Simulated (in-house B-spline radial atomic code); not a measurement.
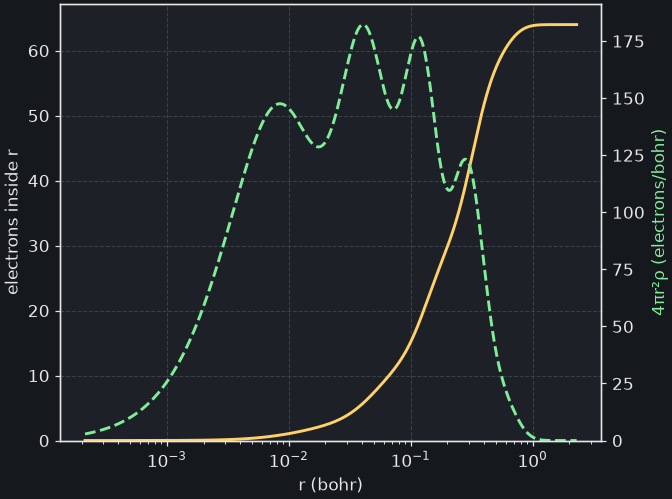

The Pu³⁰⁺ ion; electrons: [Kr] 4d9 4f14 5s2 5p3 (4d3/2: 4, 4d5/2: 5, 5p1/2: 1, 5p3/2: 2). Method: Dirac-Hartree-Fock, average of configuration, Fermi nucleus, basis-set limit; computed with an in-house B-spline radial code.

The plot shows the number of electrons inside radius r (solid) and the radial density 4πr²ρ (dashed).

**Read the plot.**

The count levels off at 64 electrons. Half of them lie within 0.220 bohr, 90 % within 0.507 bohr and 99 % within 0.847 bohr. The radial density has minima at 0.018, 0.072 and 0.21 bohr, where the count stands at 2.1, 10.9 and 30.7; these part the shells that the density resolves.

Cost: the calculation behind this took 0.81 s of wall time on one thread (processor not recorded).
